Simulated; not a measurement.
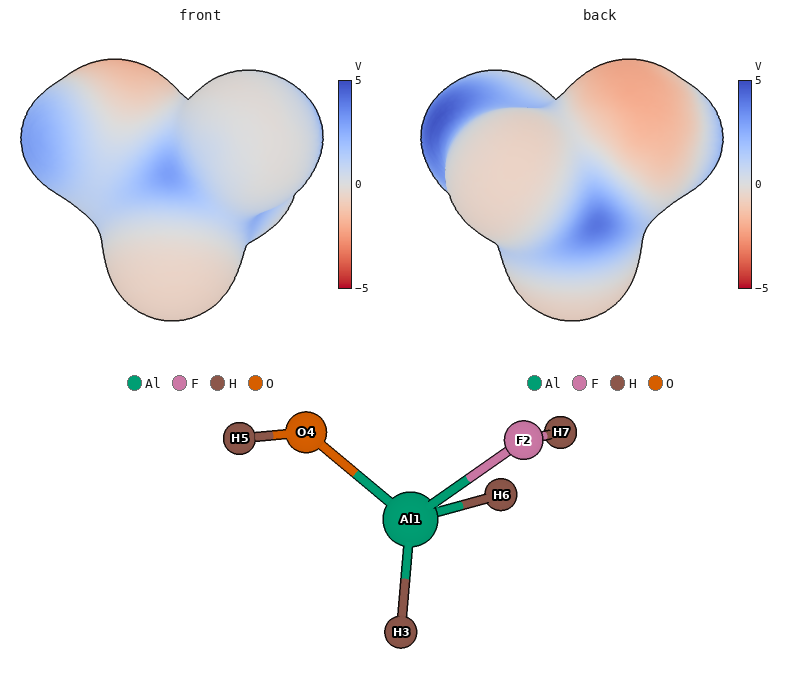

Figure 1: AlFH4O. The molecular electrostatic potential painted on the density surface at 0.004 e/bohr³, seen from the front and from behind; red is negative and blue positive. The bare structure is drawn below in the same view.

These are results of RKS B3LYP/def2-SVP, not measurements.

Input

```
crystal:
  periodic: [false, false, false]
  atoms:
    - { symbol: Al, position_ang: [-0.081063, 0.43227, -0.409044] }
    - { symbol: F, position_ang: [-0.012777, 0.276972, 2.465549] }
    - { symbol: H, position_ang: [1.217684, -0.260639, -0.980802] }
    - { symbol: O, position_ang: [-1.655224, -0.153994, -0.685021] }
    - { symbol: H, position_ang: [-1.891476, -0.995799, -1.083805] }
    - { symbol: H, position_ang: [-0.059806, 1.78776, 0.383672] }
    - { symbol: H, position_ang: [-0.165839, 1.126331, 2.119151] }
basis:
  gaussian: { orbitals: def2-SVP }
hamiltonian:
  xc: b3lyp
relax:
  f_tol: 0.03
  max_steps: 50
output:
  orbitals: {}
```

Launched as:

```sh
dft run input.yaml --threads 1 --pin off --max-ram 2048MiB --backend cpu --events-out ev --progress --plain --runs-dir out
```

The fields are those of the run's last geometry, not of the input's.

Describe the electrostatic potential map.

Answer. The most negative region (about −2.0 V) lies over O4, the most positive (about +4.5 V) over H7. O4 is a likely acceptor of a hydrogen bond.

The B3LYP/def2-SVP relaxation behind this (7 atoms in its input) needed 9.1 s on one thread of Intel Xeon 6975P-C (Granite Rapids), with a peak memory of 0.15 GiB. The host was shared with other jobs. The program was a development build.
